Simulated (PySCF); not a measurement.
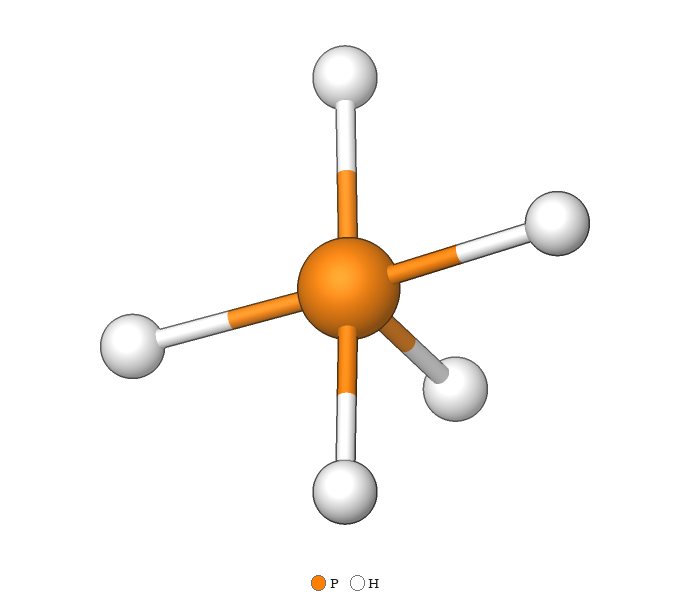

Ball-and-stick drawing of a structure. Every bond is drawn as one stick, whatever its order.

Charge −1, doublet. The computed structure is the end point of a PBE0/def2-TZVPD optimisation.

What is the molecular formula?

Answer. PH₅⁻, 6 atoms: 1 phosphorus and 5 hydrogen.

How many bonds of each kind are drawn?

Answer. 5 P–H. Sticks follow a distance rule.

Which point group does it belong to?

Answer. C4v.

How many atoms are distinct by symmetry?

Answer. 3: 1 P, 4 H, 1 H.

More results for the same structure follow; atom numbers are the same in all pictures, views and colours differ.

Spin distribution

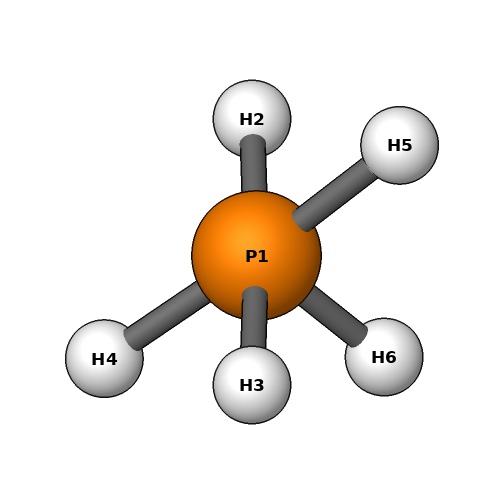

The questions are on Mulliken spin populations. Method: UKS-based PBE0, P def2-TZVPD, H def2-TZVPD; non-relativistic; density fitting (PySCF 2.14.0).

Give the Mulliken spin populations atom by atom.

```
atom  value (e)
  P1       0.79
  H2       0.05
  H3       0.05
  H4       0.05
  H5       0.05
  H6       0.00
```

Vibrations

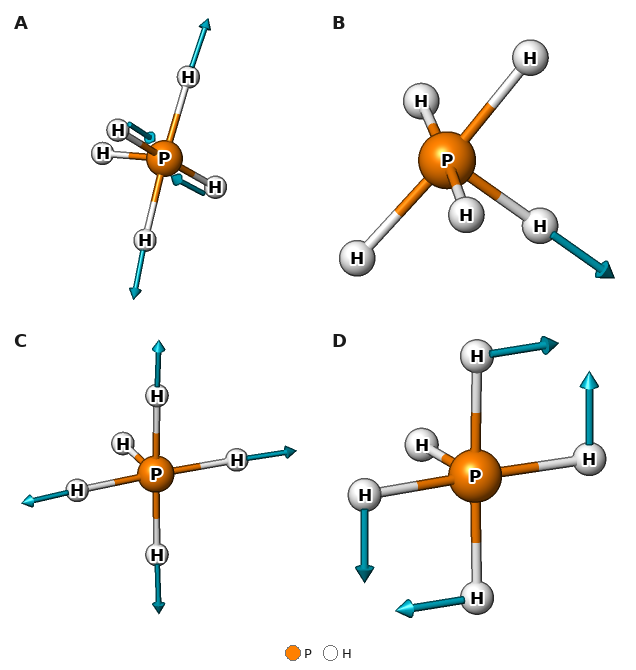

4 normal modes of one molecule or complex, as arrows. Harmonic vibrations computed with UKS-based PBE0, P def2-TZVPD, H def2-TZVPD; non-relativistic; density fitting (PySCF 2.14.0) at a stationary point of the same level.

Match the panels to the wavenumbers 1125 cm⁻¹, 1553 cm⁻¹, 1709 cm⁻¹, 2412 cm⁻¹.

Answer. A: 1553 cm⁻¹, out-of-phase stretching of 4 P–H bonds
B: 2412 cm⁻¹, P–H stretching
C: 1709 cm⁻¹, in-phase stretching of 4 P–H bonds
D: 1125 cm⁻¹, H–P–H bending

Thermal motion

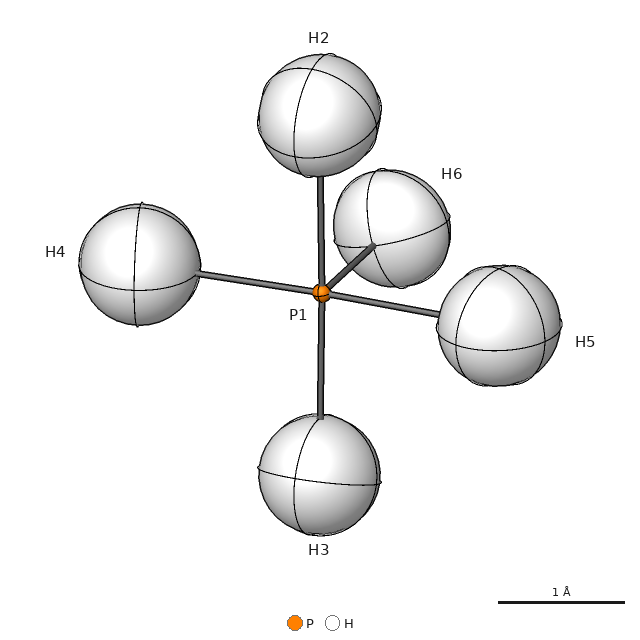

Displacement ellipsoids at the 50 % level, enlarged 3 times, from the internal vibrations of the free molecule (harmonic, no overall translation or rotation; no half-axis is drawn under 0.075 Å). Vibrations computed with UKS-based PBE0, P def2-TZVPD, H def2-TZVPD; non-relativistic; density fitting (PySCF 2.14.0). Temperature: 200 K.

Which atom moves most?

Answer. H2, H3, H4, H5, with U_eq = 0.0114 Å².

List U_eq and the three principal root-mean-square amplitudes for each kind of atom.

| atom | U_eq (Å²) | rms amplitudes (Å) |
| --- | --- | --- |
| P1 | 0.00007 | 0.008, 0.008, 0.009 |
| H2, H3, H4, H5 | 0.0114 | 0.104, 0.105, 0.111 |
| H6 | 0.0096 | 0.082, 0.105, 0.105 |

Mulliken values depend strongly on the basis set.

The PySCF run behind this (6 atoms in its input) took 32 s of wall time on 4 threads of Arm Neoverse V1. The host was shared with other jobs.
